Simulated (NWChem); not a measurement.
**Single-point calculation, with input and output: N2**

N2, computed with revPBE/def2-TZVP, RKS (NWChem 7.3.0).

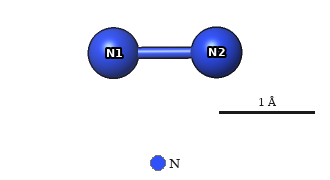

The input geometry (ball-and-stick view, seen on its broad side; atoms are numbered from 1 in the order of the input).

**The input**
```
start mol
title "N2"
memory stack 880 mb heap 220 mb global 1100 mb
geometry units angstroms noautosym nocenter noautoz
   N     -3.052430     0.443800     0.563710
   N     -3.951880     0.991600     0.284360
end
basis spherical bse
   * library def2-TZVP
end
dft
   xc revpbe cpbe96
   grid fine
   convergence energy 1e-08
   maxiter 100
   mulliken
   print low
end
task dft energy
```

Hardware: 1 thread of AMD EPYC (Zen 5), 16 GiB of memory available, shared host.

Launched with:
```bash
nwchem mol.nw > mol.out
```

**Output**
```
Northwest Computational Chemistry Package (NWChem) 7.3.0
             --------------------------------------------------------

           Job information
           ---------------

    nwchem branch   = 7.3.0
    use scalapack   = T
    input           = mol.nw
    prefix          = mol.
    data base       = ./mol.db
    status          = startup
    nproc           =        1

           Memory information
           ------------------

    heap     =     28835834 doubles =      220.0 Mbytes
    stack    =    115343359 doubles =      880.0 Mbytes
    global   =    144179200 doubles =     1100.0 Mbytes (distinct from heap & stack)
    total    =    288358393 doubles =     2200.0 Mbytes
    verify   = yes
    hardfail = no

           Directory information
           ---------------------

  0 permanent = .
  0 scratch   = .

                                NWChem Input Module
                                -------------------

                                        N2
                                        --

 Scaling coordinates for geometry "geometry" by  1.889725989
 (inverse scale =  0.529177249)

                             Geometry "geometry" -> ""
                             -------------------------

 Output coordinates in angstroms (scale by  1.889725989 to convert to a.u.)

  No.       Tag          Charge          X              Y              Z
 ---- ---------------- ---------- -------------- -------------- --------------
    1 N                    7.0000    -3.05243000     0.44380000     0.56371000
    2 N                    7.0000    -3.95188000     0.99160000     0.28436000

      Atomic Mass
      -----------

      N                 14.003070

 Effective nuclear repulsion energy (a.u.)      23.7984031829

            Nuclear Dipole moment (a.u.)
            ----------------------------
        X                 Y               Z
 ---------------- ---------------- ----------------
   -92.6535864735    18.9875887881    11.2183394339

            XYZ format geometry
            -------------------
     2
 geometry
 N                    -3.05243000     0.44380000     0.56371000
 N                    -3.95188000     0.99160000     0.28436000

 ==============================================================================
                                internuclear distances
 ------------------------------------------------------------------------------
       center one      |      center two      | atomic units |  angstroms
 ------------------------------------------------------------------------------
    2 N                |   1 N                |     2.05896  |     1.08956
 ------------------------------------------------------------------------------
                         number of included internuclear distances:          1
 ==============================================================================

 Summary of "ao basis" -> "" (spherical)
 ------------------------------------------------------------------------------
       Tag                 Description            Shells   Functions and Types
 ---------------- ------------------------------  ------  ---------------------
 *                         def2-TZVP                  on all atoms

  pbe96 is a nonlocal functional; adding pw91lda local functional.

                                 NWChem DFT Module
                                 -----------------

                                        N2

                      Basis "ao basis" -> "ao basis" (spherical)
                      -----
  [basis functions not shown]

 Summary of "ao basis" -> "ao basis" (spherical)
 ------------------------------------------------------------------------------
       Tag                 Description            Shells   Functions and Types
 ---------------- ------------------------------  ------  ---------------------
 N                         def2-TZVP                11       31   5s3p2d1f

  Caching 1-el integrals
   Time after variat. SCF:      0.1

     ---------------------------------------------
      Total Density - Mulliken Population Analysis
     ---------------------------------------------

    Atom       Charge   Shell Charges
 -----------   ------   -------------------------------------------------------
    1 N    7     7.00   0.82  1.15  0.63  0.86  0.34  1.32  1.34  0.46  0.02  0.04  0.01
    2 N    7     7.00   0.82  1.15  0.63  0.86  0.34  1.32  1.34  0.46  0.02  0.04  0.01
   Time prior to 1st pass:      0.1

           Memory utilization after 1st SCF pass:
           Heap Space remaining (MW):        0.00                 120
          Stack Space remaining (MW):      115.34           115342916

   convergence    iter        energy       DeltaE   RMS-Dens  Diis-err    time
 ---------------- ----- ----------------- --------- --------- ---------  ------
 d= 0,ls=0.0,diis     1   -109.5284873716 -1.33D+02  4.11D-03  3.51D-01     0.3
 d= 0,ls=0.0,diis     2   -109.5406456487 -1.22D-02  3.02D-03  6.63D-02     0.5
 d= 0,ls=0.0,diis     3   -109.5464158421 -5.77D-03  9.04D-04  9.98D-03     0.7
 d= 0,ls=0.0,diis     4   -109.5474888631 -1.07D-03  2.43D-05  3.21D-06     0.9
 d= 0,ls=0.0,diis     5   -109.5474892746 -4.11D-07  2.78D-06  5.54D-08     1.1
 d= 0,ls=0.0,diis     6   -109.5474892801 -5.54D-09  3.12D-07  1.03D-09     1.3

         Total DFT energy =     -109.547489280091
      One electron energy =     -194.945891033255
           Coulomb energy =       75.297737907038
    Exchange-Corr. energy =      -13.697739336756
 Nuclear repulsion energy =       23.798403182882

 Numeric. integr. density =       14.000000009387

     Total iterative time =      1.2s

     ---------------------------------------------
      Total Density - Mulliken Population Analysis
     ---------------------------------------------

    Atom       Charge   Shell Charges
 -----------   ------   -------------------------------------------------------
    1 N    7     7.00   0.82  1.15  0.64  0.83  0.37  1.45  1.29  0.38  0.02  0.05  0.00
    2 N    7     7.00   0.82  1.15  0.64  0.83  0.37  1.45  1.29  0.38  0.02  0.05  0.00

     -------------------------------------------
      Total Density - Lowdin Population Analysis
     -------------------------------------------

    Atom       Charge   Shell Charges
 -----------   ------   -------------------------------------------------------
    1 N    7     7.00   0.90  1.06  0.51  0.56  0.39  1.30  1.43  0.65  0.02  0.15  0.03
    2 N    7     7.00   0.90  1.06  0.51  0.56  0.39  1.30  1.43  0.65  0.02  0.15  0.03

 Task  times  cpu:        1.3s     wall:        1.3s
 Total times  cpu:        1.3s     wall:        1.3s
```

**Key numbers**

- outcome: converged
- total energy: −109.547489 hartree
- wall time: 1.8 s
- peak memory: 0.11 GiB
